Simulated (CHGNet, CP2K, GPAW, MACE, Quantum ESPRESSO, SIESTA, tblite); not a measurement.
**Site energies of Sn in place of Ge in H-capped Ge nanowire along [001] with a Si core (41 atoms) across programs**

At which of several sites of H-capped Ge nanowire along [001] with a Si core (41 atoms) does Sn in place of Ge cost least, and do cheaper methods find the same site as plane waves?

Results are calculated, not measured.

## (1) The cell

The cell holds 41 atoms (16 Ge, 5 Si and 20 H), with edges of 22.50, 22.50 and 5.66 Å. Recipe: round section of size parameter 4.53 Å cut from diamond-structure Ge (a = 5.658 Å) along [001], 1 period, broken bonds capped with H, 12 Å of vacuum, Si core of radius 2.49 Å. Then the atoms were relaxed with MACE MP-0b3 medium in the fixed cell. Regions: wire, 21 atoms; hydrogen, 20 atoms.

## (2) The reference input

Quantum ESPRESSO 7.5: Kohn-Sham DFT, PBE, SSSP efficiency 1.3.0 pseudopotentials, plane waves. Its input, pw.in, for the unchanged cell:

```
&control
  calculation = 'scf'
  pseudo_dir = './pseudo'
  outdir = './tmp'
  disk_io = 'none'
  tprnfor = .true.
/
&system
  ibrav = 0
  nat = 41
  ntyp = 3
  ecutwfc = 45
  ecutrho = 360
  nosym = .true.
  occupations = 'smearing'
  smearing = 'fd'
  degauss = 0.003675
/
&electrons
  conv_thr = 2.0e-07
  electron_maxstep = 100
  mixing_beta = 0.4
  mixing_mode = 'local-TF'
  diagonalization = 'david'
/
ATOMIC_SPECIES
Ge 72.630 Ge.upf
Si 28.085 Si.upf
H 1.008 H.upf
CELL_PARAMETERS angstrom
22.50010 0.00000 0.00000
0.00000 22.50010 0.00000
0.00000 0.00000 5.65800
ATOMIC_POSITIONS crystal
Ge 0.32196 0.41623 0.51992
Ge 0.32380 0.49973 0.24163
Ge 0.32191 0.58316 0.52074
Ge 0.41675 0.32192 0.98029
[... 35 atom lines left out ...]
H 0.57041 0.73377 0.82648
H 0.64611 0.67956 0.08639
K_POINTS gamma
```

```console
$ OMP_NUM_THREADS=1 mpirun -np 4 pw.x -in pw.in > output.txt
```

Run time: 3.2 min. Hardware: 4 MPI ranks of Arm Neoverse V1, shared host; peak memory 5 GiB.

It converged with an r.m.s. force component of 0.16 eV/Å.

## (3) Programs and settings

The levels share the cells and solve them as single points, though not every level runs every cell. CPU time is summed over a level's finished runs, on a host shared with the other runs, so it is rough; the force column is the median over cells of the r.m.s. difference of force components from the reference.

```
                level                      basis or training data  k-points  runs finished  CPU time  peak memory (GiB)  force difference (meV/Å)
              QE, PBE     plane waves, SSSP efficiency, 45/360 Ry         Γ         6 of 6     1.7 h                5.0                 reference
CP2K double zeta, PBE        DZVP-UZH, GTH-PBE potentials, 450 Ry         Γ         5 of 5         -                  -                        15
        GPAW dzp, PBE                 dzp orbitals, PAW, h 0.18 Å         Γ         5 of 5         -                  -                       148
      SIESTA DZP, PBE    DZP orbitals, shift 0.01 Ry, mesh 300 Ry         Γ         5 of 5         -                  -                       105
      tblite GFN1-xTB  tight binding with its own dispersion term         Γ         5 of 5         -                  -                       229
         CHGNet 0.3.0          trained on PBE(+U) plane-wave data         -         6 of 6         -                  -                       144
   MACE MP-0b3 medium          trained on PBE(+U) plane-wave data         -         6 of 6         -                  -                       157
```

The reference's own r.m.s. force component runs from 147 to 172 meV/Å over these cells. MACE MP-0b3 medium relaxed the atoms, so in the cells that it relaxed its own forces are small, and its entry isn't an independent test there.

## (4) The sites

Each changed cell was relaxed with MACE MP-0b3 medium before the single points. Neighbours are the site's nearest atoms before the change.

```csv
site,nearest atoms,their mean distance (Å),atoms within 6 Å,largest move on relaxing (Å),longest force left in the reference (eV/Å)
Ge7,Si2Ge2,2.43,37,0.82,0.52
Ge13,SiGe2H,2.23,31,0.44,0.64
Ge18,SiGe2H,2.22,31,0.44,0.64
Ge12,Ge2H2,2.00,29,0.60,0.64
Ge4,Ge2H2,2.00,29,0.60,0.62
```

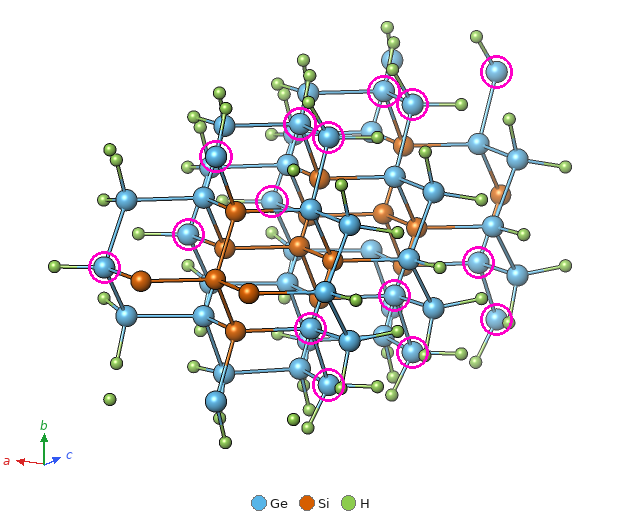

The unchanged cell with the tried sites ringed (germanium blue, silicon orange, hydrogen green). Bonds to atoms that aren't drawn are left out. 1×1×3 cells are drawn. Some periodic images of atoms are drawn too.

## (5) Site energies

All changed cells hold the same atoms, so within one level their energies compare with no chemical potential. Energies in eV, less that of Ge7, the reference's cheapest site; the last column is the largest deviation from the reference once each row's mean is taken off.

```csv
level,Ge7,Ge13,Ge18,Ge12,Ge4,cheapest,largest deviation
"QE, PBE",0.00,0.14,0.14,0.22,0.22,Ge7,-
"CP2K double zeta, PBE",0.00,0.14,0.14,0.21,0.21,Ge7,0.01
"GPAW dzp, PBE",0.00,0.11,0.11,0.11,0.11,Ge7,0.05
"SIESTA DZP, PBE",0.00,0.09,0.09,0.10,0.10,Ge7,0.07
tblite GFN1-xTB,0.00,0.33,0.33,0.73,0.73,Ge7,0.28
CHGNet 0.3.0,0.00,0.44,0.44,0.93,0.93,Ge7,0.41
MACE MP-0b3 medium,0.00,-0.03,-0.03,-0.08,-0.08,Ge4,0.19
```

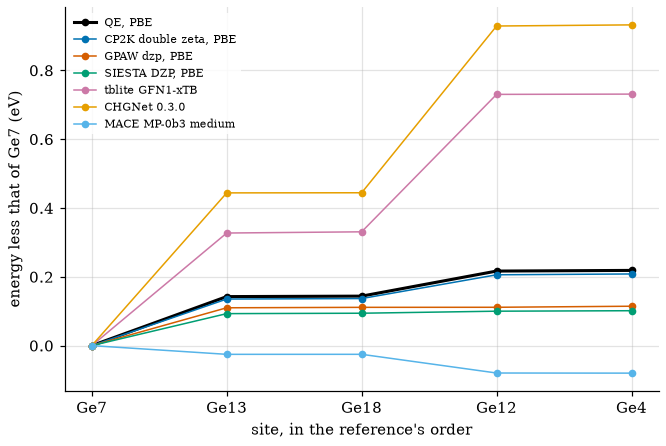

Site energies by level.

## (6) Outcome

In the reference the cheapest site is Ge7 (Si2Ge2) and the dearest Ge4 (Ge2H2), 0.22 eV higher. 5 of the 6 other levels pick the same cheapest site; MACE MP-0b3 medium picks Ge4. CP2K double zeta, PBE follows the reference most closely (0.01 eV at worst) and CHGNet 0.3.0 least (0.41 eV).

The other programs at PBE deviate by 0.07 eV at most, the learned potentials by 0.19 to 0.41 eV. Ge13 and Ge18 agree at every level, so these two are likely equivalent sites. Ge12 and Ge4 agree at every level, so these two are likely equivalent sites. The reference's gap of 2.50 eV in the unchanged cell becomes 2.52 eV (Ge7), 2.43 eV (Ge13), 2.43 eV (Ge18), 2.52 eV (Ge12) and 2.52 eV (Ge4).

Caveats: The geometries are those of MACE MP-0b3 medium; forces of up to 0.64 eV/Å remain in the reference, so relaxing in DFT would lower the energies, by amounts that can differ from site to site and can change the order. For MACE MP-0b3 medium alone these are relaxed energies. Defects interact with their periodic images. Only 5 of the 16 Ge sites are compared. Learned potentials don't solve for electrons, so the charge or spin state of a defect can't be set in them. The cell is under 6 Å thick along one periodic direction, so every atom has periodic images of itself close by, which move with it. The reference samples only Γ, in a cell whose periodic width is 6 Å. The reference isn't exact: its cutoffs and mesh weren't converged further here. SIESTA's automatically made basis is far from complete, and its potentials were converted by us (checked for H, C, O, Si, Ge and Ca alone). The learned potentials mimic data converged in k, so the sampling error of the reference's coarse mesh counts against them here, while programs on the same mesh share it. The reference's 45/360 Ry lie under the cutoffs that SSSP recommends for H (60/480 Ry). Spin–orbit coupling is left out. Where levels are smeared, the DFT runs use Fermi–Dirac occupations at 580 K (0.05 eV), and energies are free energies.

[Logs are printed without paths, hosts, clocks, repeated set-up lines and the standing remarks that a program may print on its own settings, such as how far it seeks lower states.]

[Hosts, paths, dates, database ids (printed as entryN), source tags and the programs' standing remarks are cut or masked in the printed files.]
